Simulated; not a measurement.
# BFH5Si with multiplicity 2: reaction (atom abstraction by a radical)

How high is the barrier for the reaction (atom abstraction by a radical)? Relax the two ends, then run a nudged elastic band between them. Meant to form: F2–Si5; to break: B1–F2. The start is a guess near the saddle point, from which both ends are pulled out.

Program: an electronic-structure code. Level of theory: UKS PBE0/6-31G*. These are calculated values, not measurements.

## 1. The structure to begin with

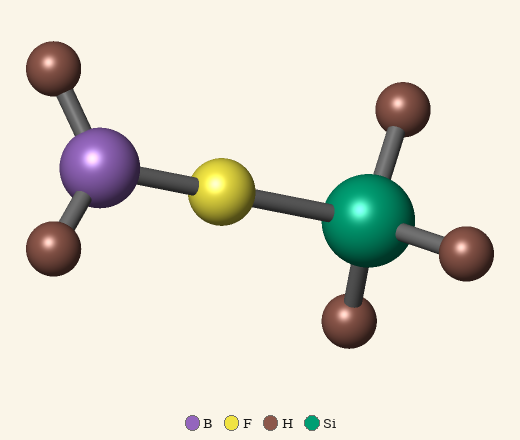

Start, viewed from a chosen angle; boron purple, fluorine yellow, hydrogen brown, silicon teal.

Coordinates:

```xyz
8

B     0.0000    0.0000    0.0000
F     0.0000    0.0000    1.5700
H     1.0305    0.0000   -0.5950
H    -1.0305    0.0000   -0.5950
Si    0.0000    0.0000    3.4600
H    -0.7436   -1.1581    3.9474
H     1.3747   -0.0649    3.9474
H    -0.6311    1.2230    3.9474
```

## 2. Pulling towards end A

Springs on the bonds that form and break draw the guess towards this end; the thresholds are loose.

File input.yaml:

```yaml
crystal:
  periodic: [false, false, false]
  atoms:
    - { symbol: B, position_ang: [0.0, 0.0, 0.0] }
    - { symbol: F, position_ang: [0.0, 0.0, 1.57] }
    - { symbol: H, position_ang: [1.0305, 0.0, -0.595] }
    - { symbol: H, position_ang: [-1.0305, 0.0, -0.595] }
    - { symbol: Si, position_ang: [0.0, 0.0, 3.46] }
    - { symbol: H, position_ang: [-0.7436, -1.1581, 3.9474] }
    - { symbol: H, position_ang: [1.3747, -0.0649, 3.9474] }
    - { symbol: H, position_ang: [-0.6311, 1.223, 3.9474] }
magnetization:
  spin_polarized: true
  initial_magnetization: 1
basis:
  gaussian: { orbitals: "6-31G*" }
hamiltonian:
  xc: pbe0
relax:
  f_tol: 0.15
  max_steps: 25
  restrain:
    - { distance: [1, 4], at: 2.79, k: 30.0 }
    - { distance: [0, 1], at: 1.32, k: 30.0 }
```

On the command line:

```bash
$ dft run input.yaml --threads 1 --pin off --max-ram 2048MiB --backend cpu --events-out ev --progress --plain --runs-dir out
```

What it wrote:

```text
Warning: RAYON_NUM_THREADS=1 ignored (pool sized by the plan → 1); use --threads N
The last accepted step is kept in <dir> (removed where the run ends without a failure and the disk answers)
Engine: dft, aarch64-unknown-linux-gnu
Functional definition: PBE0
  parameter a = 0.25
  parameter kappa = 0.804
  parameter beta = 0.06672455060314922
  exchange = (1 - a)*pbe_x(kappa = kappa, mu = beta*pi^2/3) + a*exact_x
  correlation = pbe_c(beta = beta)
645 factors; integrals over basis functions are off by at most 7.1e-4 eV
mean field evaluation 1: about -11340.4683 eV, gradient 1.3e1 eV
mean field evaluation 2: about -11337.9568 eV, gradient 2.6e1 eV
mean field evaluation 4: about -11341.1995 eV, gradient 2.5e0 eV
mean field evaluation 8: about -11341.2687 eV, gradient 7.5e-2 eV
mean field evaluation 16: about -11341.4260 eV, gradient 2.8e-1 eV
mean field evaluation 32: about -11341.4344 eV, gradient 3.6e-4 eV
mean field -11341.43439173 eV, -416.7900263957 hartree, gradient 2.0e-5 eV, S^2 0.754618; 3 other end points of the search recorded, 0 dependent functions left out
the calculation of the forces begins
reference -11341.43442054 eV, -416.7900274545 hartree; 17, 16 occupied and 42, 43 virtual orbitals, 645 factors
relax step   1: F+E_penalty+E_count = -11341.43439173 eV  Δ(F+E_penalty+E_count) = +0.000e0 eV  max|allowed force component| = 1.629e0 eV/Å  E_restraint = 13.08750000 eV  max|allowed force component, restraints' pulls added| = 3.613e1 eV/Å  Δτ_max = 0.0000 Å  (113 SCF iters, accepted)
  distance F 1 - Si 4 = 1.8900 Å
  distance B 0 - F 1 = 1.5700 Å
these checks for a lower state are left out or cut short: starts, cluster_reference, orbital_swaps, neighbouring_geometries, increment
645 factors; integrals over basis functions are off by at most 7.4e-4 eV
mean field -11342.48741019 eV, -416.8287241105 hartree, gradient 1.7e-5 eV, S^2 0.754033; 1 other end points of the search recorded, 0 dependent functions left out
the calculation of the forces begins
reference -11342.48743948 eV, -416.8287251869 hartree; 17, 16 occupied and 42, 43 virtual orbitals, 645 factors
relax step   2: F+E_penalty+E_count = -11342.48741019 eV  Δ(F+E_penalty+E_count) = -1.053e0 eV  max|allowed force component| = 4.237e0 eV/Å  E_restraint = 4.45362444 eV  max|allowed force component, restraints' pulls added| = 2.347e1 eV/Å  Δτ_max = 0.1966 Å  (42 SCF iters, accepted)
  distance F 1 - Si 4 = 2.2557 Å
  distance B 0 - F 1 = 1.4270 Å
these checks for a lower state are left out or cut short: starts, cluster_reference, orbital_swaps, neighbouring_geometries, increment
645 factors; integrals over basis functions are off by at most 8.0e-4 eV
mean field -11342.77526225 eV, -416.8393024784 hartree, gradient 1.7e-5 eV, S^2 0.755282; 0 other end points of the search recorded, 0 dependent functions left out
the calculation of the forces begins
reference -11342.77529231 eV, -416.8393035831 hartree; 17, 16 occupied and 42, 43 virtual orbitals, 645 factors
relax step   3: F+E_penalty+E_count = -11342.77526225 eV  Δ(F+E_penalty+E_count) = -2.879e-1 eV  max|allowed force component| = 4.703e0 eV/Å  E_restraint = 0.50568715 eV  max|allowed force component, restraints' pulls added| = 7.219e0 eV/Å  Δτ_max = 0.2000 Å  (29 SCF iters, accepted)
  distance F 1 - Si 4 = 2.6272 Å
  distance B 0 - F 1 = 1.2352 Å
these checks for a lower state are left out or cut short: starts, cluster_reference, orbital_swaps, neighbouring_geometries, increment
645 factors; integrals over basis functions are off by at most 8.3e-4 eV
mean field -11343.18593369 eV, -416.8543943755 hartree, gradient 1.4e-5 eV, S^2 0.754647; 0 other end points of the search recorded, 0 dependent functions left out
the calculation of the forces begins
reference -11343.18596382 eV, -416.8543954828 hartree; 17, 16 occupied and 42, 43 virtual orbitals, 645 factors
relax step   4: F+E_penalty+E_count = -11343.18593369 eV  Δ(F+E_penalty+E_count) = -4.107e-1 eV  max|allowed force component| = 1.137e0 eV/Å  E_restraint = 0.00896115 eV  max|allowed force component, restraints' pulls added| = 1.402e0 eV/Å  Δτ_max = 0.1944 Å  (29 SCF iters, accepted)
  distance F 1 - Si 4 = 2.8023 Å
  distance B 0 - F 1 = 1.3411 Å
these checks for a lower state are left out or cut short: starts, cluster_reference, orbital_swaps, neighbouring_geometries, increment
645 factors; integrals over basis functions are off by at most 7.9e-4 eV
mean field evaluation 64: about -11343.2399 eV, gradient 3.6e-2 eV
mean field -11343.25608160 eV, -416.8569722636 hartree, gradient 1.4e-5 eV, S^2 0.753611; 0 other end points of the search recorded, 0 dependent functions left out
the calculation of the forces begins
reference -11343.25611147 eV, -416.8569733615 hartree; 17, 16 occupied and 42, 43 virtual orbitals, 645 factors
relax step   5: F+E_penalty+E_count = -11343.25608160 eV  Δ(F+E_penalty+E_count) = -7.015e-2 eV  max|allowed force component| = 9.347e-1 eV/Å  E_restraint = 0.00712234 eV  max|allowed force component, restraints' pulls added| = 9.724e-1 eV/Å  Δτ_max = 0.0580 Å  (28 SCF iters, accepted)
  distance F 1 - Si 4 = 2.8048 Å
  distance B 0 - F 1 = 1.3360 Å
these checks for a lower state are left out or cut short: starts, cluster_reference, orbital_swaps, neighbouring_geometries, increment
645 factors; integrals over basis functions are off by at most 7.9e-4 eV
mean field -11343.21430993 eV, -416.8554371832 hartree, gradient 1.4e-5 eV, S^2 0.751845; 0 other end points of the search recorded, 0 dependent functions left out
the calculation of the forces begins
reference -11343.21433846 eV, -416.8554382317 hartree; 17, 16 occupied and 42, 43 virtual orbitals, 645 factors
relax step   6: F+E_penalty+E_count = -11343.21430993 eV  Δ(F+E_penalty+E_count) = +4.177e-2 eV  max|allowed force component| = 1.962e0 eV/Å  E_restraint = 0.00081558 eV  max|allowed force component, restraints' pulls added| = 1.741e0 eV/Å  Δτ_max = 0.1952 Å  (29 SCF iters, rejected (line search))
  distance F 1 - Si 4 = 2.7974 Å
  distance B 0 - F 1 = 1.3203 Å
these checks for a lower state are left out or cut short: starts, cluster_reference, orbital_swaps, neighbouring_geometries, increment
645 factors; integrals over basis functions are off by at most 7.7e-4 eV
mean field -11343.31827381 eV, -416.8592577852 hartree, gradient 1.6e-5 eV, S^2 0.752374; 0 other end points of the search recorded, 0 dependent functions left out
the calculation of the forces begins
reference -11343.31830293 eV, -416.8592588555 hartree; 17, 16 occupied and 42, 43 virtual orbitals, 645 factors
relax step   7: F+E_penalty+E_count = -11343.31827381 eV  Δ(F+E_penalty+E_count) = -6.219e-2 eV  max|allowed force component| = 4.867e-1 eV/Å  E_restraint = 0.00445197 eV  max|allowed force component, restraints' pulls added| = 5.424e-1 eV/Å  Δτ_max = 0.0975 Å  (28 SCF iters, accepted)
  distance F 1 - Si 4 = 2.8053 Å
  distance B 0 - F 1 = 1.3278 Å
these checks for a lower state are left out or cut short: starts, cluster_reference, orbital_swaps, neighbouring_geometries, increment
645 factors; integrals over basis functions are off by at most 7.7e-4 eV
mean field -11343.32530861 eV, -416.8595163095 hartree, gradient 1.4e-5 eV, S^2 0.752361; 0 other end points of the search recorded, 0 dependent functions left out
the calculation of the forces begins
reference -11343.32533782 eV, -416.8595173829 hartree; 17, 16 occupied and 42, 43 virtual orbitals, 645 factors
relax step   8: F+E_penalty+E_count = -11343.32530861 eV  Δ(F+E_penalty+E_count) = -7.035e-3 eV  max|allowed force component| = 5.035e-1 eV/Å  E_restraint = 0.00419829 eV  max|allowed force component, restraints' pulls added| = 7.590e-2 eV/Å  Δτ_max = 0.1000 Å  (28 SCF iters, accepted)
  distance F 1 - Si 4 = 2.8062 Å
  distance B 0 - F 1 = 1.3241 Å
645 factors; integrals over basis functions are off by at most 7.7e-4 eV
mean field evaluation 96: about -11343.3088 eV, gradient 3.3e-1 eV
mean field -11343.32530861 eV, -416.8595163095 hartree, gradient 1.4e-5 eV, S^2 0.752361; 1 other end points of the search recorded, 0 dependent functions left out
the calculation of the forces begins
reference -11343.32533782 eV, -416.8595173829 hartree; 17, 16 occupied and 42, 43 virtual orbitals, 645 factors
Total energy: -11343.32533782 eV, -416.8595173829 hartree
Atom 0 at    -0.008420     0.015660    -0.307368 Å, force    -0.009678     0.067557    -0.164150 eV/Å
Atom 1 at    -0.022169     0.104416     1.013731 Å, force    -0.015295     0.027812    -0.394933 eV/Å
Atom 2 at     1.051533    -0.011312    -0.862118 Å, force     0.055494    -0.024993     0.045284 eV/Å
Atom 3 at    -1.057217    -0.016457    -0.883845 Å, force    -0.045059    -0.025927     0.050334 eV/Å
Atom 4 at     0.022215    -0.049567     3.815359 Å, force     0.003171    -0.027863     0.503544 eV/Å
Atom 5 at    -0.760534    -1.199846     4.359510 Å, force     0.006860     0.019923     0.000989 eV/Å
Atom 6 at     1.414176    -0.080123     4.356206 Å, force    -0.017460     0.005371    -0.001843 eV/Å
Atom 7 at    -0.639583     1.237229     4.190725 Å, force     0.021968    -0.041881    -0.039226 eV/Å
Dipole moment:     0.000276    -0.005071    -0.262122 e Å
```

It took 25 s on 1 thread of Arm Neoverse V2, shared host; peak memory 0.14 GiB.

Relaxation path:

```
step  energy from step 1 (eV)  largest force component (eV/Å)
   1                   0.0000                          1.6287
   2                  -1.0530                          4.2375
   3                  -1.3409                          4.7029
   4                  -1.7515                          1.1367
   5                  -1.8217                          0.9347
  6x                  -1.7799                          1.9618
   7                  -1.8839                          0.4867
   8                  -1.8909                          0.5035
```

Step 1 is the start. 1 step was tried and not accepted (6; marked x where the table lists them). Energies and forces in the table leave out the springs, which the log lists apart; the run stops on the force with the springs' pull added.

After: Bond lengths: B1–F2 1.324 Å, B1–H3 1.197 Å, B1–H4 1.197 Å, Si5–H6 1.494 Å, Si5–H7 1.494 Å, Si5–H8 1.495 Å. Angles: F2–B1–H3 118.2°, F2–B1–H4 118.2°, H3–B1–H4 123.5°, H6–Si5–H7 109.9°, H6–Si5–H8 109.8°, H7–Si5–H8 109.8°.

Pairs that crossed the distance rule for bonds on the way: moved apart F2–Si5.

## 3. End point A

It starts where the restrained run ended.

File input.yaml:

```yaml
crystal:
  periodic: [false, false, false]
  atoms:
    - { symbol: B, position_ang: [-0.00842, 0.01566, -0.307368] }
    - { symbol: F, position_ang: [-0.022169, 0.104416, 1.013731] }
    - { symbol: H, position_ang: [1.051533, -0.011312, -0.862118] }
    - { symbol: H, position_ang: [-1.057217, -0.016457, -0.883845] }
    - { symbol: Si, position_ang: [0.022215, -0.049567, 3.815359] }
    - { symbol: H, position_ang: [-0.760534, -1.199846, 4.35951] }
    - { symbol: H, position_ang: [1.414176, -0.080123, 4.356206] }
    - { symbol: H, position_ang: [-0.639583, 1.237229, 4.190725] }
magnetization:
  spin_polarized: true
  initial_magnetization: 1
basis:
  gaussian: { orbitals: "6-31G*" }
hamiltonian:
  xc: pbe0
relax:
  f_tol: 0.03
  max_steps: 50
```

On the command line:

```bash
$ dft run input.yaml --threads 1 --pin off --max-ram 2048MiB --backend cpu --events-out ev --progress --plain --runs-dir out
```

What it wrote, cut to the lines that bear on the results:

```text
Warning: RAYON_NUM_THREADS=1 ignored (pool sized by the plan → 1); use --threads N
[...]
[... 1 set-up line as earlier in the session ...]
[...]
645 factors; integrals over basis functions are off by at most 4.9e-4 eV
[...]
mean field -11343.32531436 eV, -416.8595165206 hartree, gradient 2.5e-5 eV, S^2 0.752361; 0 other end points of the search recorded, 0 dependent functions left out
[...]
reference -11343.32534359 eV, -416.8595175947 hartree; 17, 16 occupied and 42, 43 virtual orbitals, 645 factors
[...]
relax step  10: F+E_penalty+E_count = -11343.46757790 eV  Δ(F+E_penalty+E_count) = +2.197e-3 eV  max|allowed force component| = 2.837e-1 eV/Å  Δτ_max = 0.1954 Å  (28 SCF iters, rejected (line search))
[...]
relax step  13: F+E_penalty+E_count = -11343.47291409 eV  Δ(F+E_penalty+E_count) = -1.792e-3 eV  max|allowed force component| = 1.123e-1 eV/Å  Δτ_max = 0.0975 Å  (24 SCF iters, accepted)
[...]
relax step  14: F+E_penalty+E_count = -11343.47436803 eV  Δ(F+E_penalty+E_count) = -1.454e-3 eV  max|allowed force component| = 1.589e-1 eV/Å  Δτ_max = 0.0654 Å  (25 SCF iters, accepted)
```

## 4. More of the same log: end point A relaxed

The log, continued, cut to the lines that bear on the results:

```text
[...]
645 factors; integrals over basis functions are off by at most 4.5e-4 eV
mean field -11343.47684835 eV, -416.8650852922 hartree, gradient 2.6e-5 eV, S^2 0.752208; 0 other end points of the search recorded, 0 dependent functions left out
[...]
reference -11343.47687841 eV, -416.8650863969 hartree; 17, 16 occupied and 42, 43 virtual orbitals, 645 factors
[...]
Atom 4 at    -0.234245    -0.366716     4.060358 Å, force    -0.008536    -0.012527    -0.016556 eV/Å
Atom 5 at    -0.456308    -0.901774     5.434439 Å, force     0.008435     0.010188    -0.001161 eV/Å
Atom 6 at     1.219744    -0.268597     3.752519 Å, force    -0.006922     0.003934     0.010267 eV/Å
Atom 7 at    -0.917146     0.944018     3.880033 Å, force     0.006833    -0.001349     0.006436 eV/Å
Dipole moment:     0.000177    -0.026751    -0.156569 e Å
```

Wall time 52 s (1 thread of Arm Neoverse V2, shared host); peak memory 0.14 GiB.

Relaxation path:

```
step  energy from step 1 (eV)  largest force component (eV/Å)
   1                   0.0000                          0.5035
   2                  -0.0993                          0.1735
  3x                  -0.0871                          1.0207
   4                  -0.1191                          0.0580
   5                  -0.1286                          0.0641
   6                  -0.1347                          0.1571
   7                  -0.1374                          0.2510
   8                  -0.1404                          0.2814
   9                  -0.1445                          0.0268
 10x                  -0.1423                          0.2837
 11x                  -0.1409                          0.3308
  12                  -0.1458                          0.0371
  13                  -0.1476                          0.1123
  14                  -0.1491                          0.1589
  15                  -0.1515                          0.1972
  16                  -0.1545                          0.2323
 17x                  -0.1427                          0.4858
  18                  -0.1599                          0.0461
  19                  -0.1623                          0.0351
  20                  -0.1640                          0.1251
  21                  -0.1648                          0.0822
  22                  -0.1649                          0.1072
  23                  -0.1655                          0.0166
```

Step 1 is the start. 4 steps were tried and not accepted (3, 10, 11, 17; marked x where the table lists them).

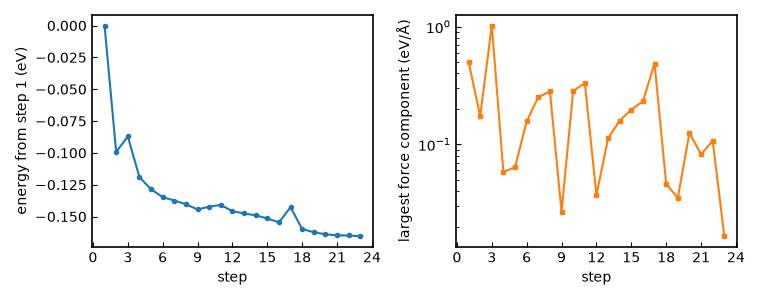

How energy and force went from step to step.

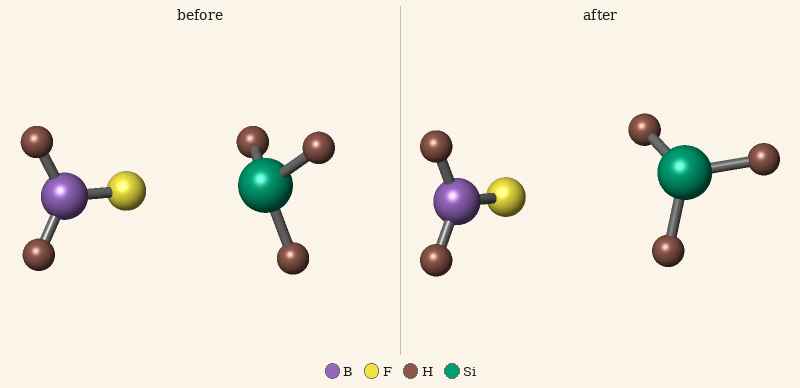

Before and after, at one scale.

After: Bond lengths: B1–F2 1.322 Å, B1–H3 1.198 Å, B1–H4 1.198 Å, Si5–H6 1.491 Å, Si5–H7 1.489 Å, Si5–H8 1.489 Å. Angles: F2–B1–H3 117.7°, F2–B1–H4 117.8°, H3–B1–H4 124.5°, H6–Si5–H7 111.1°, H6–Si5–H8 111.0°, H7–Si5–H8 111.4°.

(Continued in part 2 of 4.)
